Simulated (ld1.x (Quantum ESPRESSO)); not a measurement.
# Sn: generating and testing an ultrasoft potential

Task: generate the file, and judge it by its errors in other configurations, its logarithmic derivatives, its ghosts and its cutoff.

Program: ld1.x (Quantum ESPRESSO) 7.5. Reference atom: PBEsol, scalar-relativistic, spherical and spin-unpolarised. All values are calculated.

### Step 1. Settings

Typed settings, in words:

```
element                 : tin (Sn, Z = 50)
type                    : ultrasoft
frozen core             : [Ar] 3d10
valence charge          : 22
reference configuration : 4s2 4p6 4d10 5s2 5p2
partial waves           : 4s (bound): rcut 1.15, rcutus 1.35 bohr; 5s (bound): rcut 1.15, rcutus 1.35 bohr; 4p (bound): rcut 1.15, rcutus 1.50 bohr; 5p (bound): rcut 1.15, rcutus 1.50 bohr; 4d (bound): rcut 1.25, rcutus 1.50 bohr; 4d channel at -1.15 Ry: rcut 1.25, rcutus 1.50 bohr
local potential         : all-electron potential smoothed inside 1.15 bohr (lloc = -1)
core correction         : not asked for
augmentation charge     : built from norm-conserving waves at rcut, not smoothed further
```

The nodes and maxima of the atom's own shells, from an earlier all-electron run, set the scale for the radii.

All-electron outer shells of the reference configuration (PBEsol, scalar-relativistic, ld1.x):

| shell | level (eV) | outermost node (bohr) | outermost maximum (bohr) |
| --- | --- | --- | --- |
| 3p | -698.48 | 0.14 | 0.30 |
| 3d | -473.39 | – | 0.25 |
| 4s | -133.74 | 0.40 | 0.74 |
| 4p | -89.56 | 0.41 | 0.79 |
| 4d | -25.79 | 0.39 | 0.88 |
| 5s | -10.59 | 0.98 | 2.01 |
| 5p | -3.71 | 1.09 | 2.55 |

### Step 2. Generation

File Sn.in:

```
 &input
   title='Sn', zed=50., rel=1, dft='PBESOL', iswitch=3,
   config='[Kr] 4d10 5s2 5p2',
   nld=3, rlderiv=1.65, eminld=-12.0, emaxld=5.0, deld=0.04
 /
 &inputp
   pseudotype=3, tm=.true., lloc=-1, rcloc=1.15,
   nlcc=.false.,
   file_pseudopw='Sn.UPF', file_wfcaegen='ae.wfc', file_wfcncgen='nc.wfc', file_beta='beta', file_chi='chi', file_wfcusgen='us.wfc'
 /
6
4S  1  0   2.00   0.00  1.15  1.35  0.0
5S  2  0   2.00   0.00  1.15  1.35  0.0
4P  2  1   6.00   0.00  1.15  1.50  0.0
5P  3  1   2.00   0.00  1.15  1.50  0.0
4D  3  2  10.00   0.00  1.25  1.50  0.0
4D  3  2   0.00  -1.15  1.25  1.50  0.0
 &test
   configts(1)='4s2 4p6 4d10 5s2 5p2'
 /
```

On the command line:

```bash
$ ld1.x < Sn.in > Sn.out
```

The output, Sn.out (without the banner and most projector matrices):

```text
     Program LD1 v.7.5
     --------------------------- All-electron run ----------------------------

     Sn
     scalar relativistic calculation

     atomic number is 50.00
     dft =PBESOL   lsd =0 sic =0 latt =0  beta=0.20 tr2=1.0E-14
     Exchange-correlation= PBESOL
                           (   1   4  10   8   0   0   0)
     mesh =1243 r(mesh) = 100.78374 a.u. xmin = -7.00 dx = 0.01250
     1 Ry =  13.60569312 eV, c = 137.03599908

     n l     nl                  e(Ry)          e(Ha)          e(eV)
     1 0     1S 1( 2.00)     -2131.3869     -1065.6934    -28998.9959
     2 0     2S 1( 2.00)      -321.7812      -160.8906     -4378.0568
     2 1     2P 1( 6.00)      -288.9123      -144.4562     -3930.8524
     3 0     3S 1( 2.00)       -62.0766       -31.0383      -844.5950
     3 1     3P 1( 6.00)       -51.3374       -25.6687      -698.4806
     4 0     4S 1( 2.00)        -9.8300        -4.9150      -133.7441
     4 1     4P 1( 6.00)        -6.5828        -3.2914       -89.5638
     3 2     3D 1(10.00)       -34.7934       -17.3967      -473.3884
     4 2     4D 1(10.00)        -1.8957        -0.9478       -25.7922
     5 0     5S 1( 2.00)        -0.7787        -0.3894       -10.5950
     5 1     5P 1( 2.00)        -0.2726        -0.1363        -3.7085

     final scf error:  4.6E-15 reached in  32 iterations

     Etot =  -12348.908598 Ry,   -6174.454299 Ha, -168015.460795 eV

     Ekin =   12892.427417 Ry,    6446.213708 Ha,  175410.411044 eV
     Encl =  -29868.088921 Ry,  -14934.044460 Ha, -406376.052026 eV
     Eh   =    4950.728466 Ry,    2475.364233 Ha,   67358.092245 eV
     Exc  =    -323.975561 Ry,    -161.987780 Ha,   -4407.912059 eV

     normalization and overlap integrals

     s(1S/1S) =  1.000000  <r> =   0.0291  <r2> =    0.0011  r(max) =   0.0188
     s(2S/2S) =  1.000000  <r> =   0.1256  <r2> =    0.0186  r(max) =   0.1068
     s(2P/2P) =  1.000000  <r> =   0.1096  <r2> =    0.0147  r(max) =   0.0853
     s(3S/3S) =  1.000000  <r> =   0.3396  <r2> =    0.1318  r(max) =   0.3090
     s(3P/3P) =  1.000000  <r> =   0.3379  <r2> =    0.1325  r(max) =   0.3013
     s(4S/4S) =  1.000000  <r> =   0.8185  <r2> =    0.7584  r(max) =   0.7412
     s(4P/4P) =  1.000000  <r> =   0.8860  <r2> =    0.8974  r(max) =   0.7890
     s(3D/3D) =  1.000000  <r> =   0.3147  <r2> =    0.1176  r(max) =   0.2498
     s(4D/4D) =  1.000000  <r> =   1.1000  <r2> =    1.4412  r(max) =   0.8829
     s(5S/5S) =  1.000000  <r> =   2.3928  <r2> =    6.5456  r(max) =   2.0147
     s(5P/5P) =  1.000000  <r> =   3.2290  <r2> =   12.2211  r(max) =   2.5548

     ------------------------ End of All-electron run ------------------------

     --------------------- Generating US pseudopotential ---------------------

      Generating local potential from pseudized AE potential:
      Matching radius rcloc =   1.1500

      Local pseudo, rcloc= 1.148 Estimated cut-off energy=    19.00 Ry

      Wfc   4S  rcut= 1.148  Using Troullier-Martins method
      Wfc-us  4S rcutus= 1.334  Estimated cut-off energy=    31.17 Ry

      Wfc   5S  rcut= 1.148  Using Troullier-Martins method
      Wfc-us  5S rcutus= 1.334  Estimated cut-off energy=    62.95 Ry

      Wfc   4P  rcut= 1.148  Using Troullier-Martins method
      Wfc-us  4P rcutus= 1.511  Estimated cut-off energy=    38.01 Ry

      Wfc   5P  rcut= 1.148  Using Troullier-Martins method
      Wfc-us  5P rcutus= 1.511  Estimated cut-off energy=    71.02 Ry

      Wfc   4D  rcut= 1.237  Using Troullier-Martins method
      Wfc-us  4D rcutus= 1.511  Estimated cut-off energy=    51.75 Ry

      Wfc   4D  rcut= 1.237  Using Troullier-Martins method
      Wfc-us  4D rcutus= 1.511  Estimated cut-off energy=    57.37 Ry

     ------------------- End of pseudopotential generation -------------------

     [... the all-electron block is printed once more ...]


     Computing logarithmic derivative in   1.65988
     Message from routine run_pseudo:
     Warning: convergence not achieved
     Computing logarithmic derivative in   1.65988
     Computing the partial wave expansion
     R is outside the sphere for l=    0 j= 0.00
     R is outside the sphere for l=    0 j= 0.00
     R is outside the sphere for l=    1 j= 0.00
     R is outside the sphere for l=    1 j= 0.00
     R is outside the sphere for l=    2 j= 0.00
     R is outside the sphere for l=    2 j= 0.00

     ---------------------- Testing the pseudopotential ----------------------

     Sn
     scalar relativistic calculation

     atomic number is 50.00   valence charge is 22.00
     dft =PBESOL   lsd =0 sic =0 latt =0  beta=0.20 tr2=1.0E-14
     mesh =1243 r(mesh) = 100.78374 xmin = -7.00 dx = 0.01250

     n l     nl             e AE (Ry)        e PS (Ry)    De AE-PS (Ry)
     1 0     4S   1( 2.00)       -9.83001      -10.10981        0.27980  !
     2 1     4P   1( 6.00)       -6.58282       -6.85241        0.26959  !
     3 2     4D   1(10.00)       -1.89569       -2.14612        0.25043  !
     2 0     5S   1( 2.00)       -0.77871       -0.63792       -0.14079  !
     3 1     5P   1( 2.00)       -0.27257       -0.27589        0.00332

     eps = 1.6E-13  iter =201

     Etot =  -12348.908598 Ry,   -6174.454299 Ha, -168015.460795 eV
     Etotps =  -427.098394 Ry,    -213.549197 Ha,   -5810.969681 eV

     Ekin =     116.450142 Ry,      58.225071 Ha,    1584.384901 eV
     Encl =    -926.892748 Ry,    -463.446374 Ha,  -12611.018289 eV
     Ehrt =     353.261522 Ry,     176.630761 Ha,    4806.367864 eV
     Ecxc =     -34.760839 Ry,     -17.380419 Ha,    -472.945303 eV
     Epseu=      64.843528 Ry,      32.421764 Ha,     882.241146 eV

     ---------------------- End of pseudopotential test ----------------------
```

It took 5 s on 1 thread of Neoverse-V1, shared host. (Generation and the later configuration tests together.)

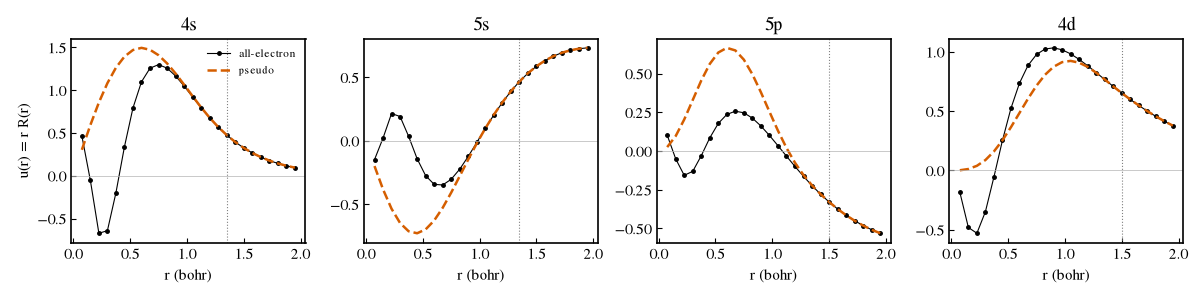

Bound waves of the atom and their pseudo partners (4s, 5s, 5p, 4d), with the matching radii dotted. The curves join 26 sampled radii, too few to resolve the innermost nodes.

[end of part 1 of 2]
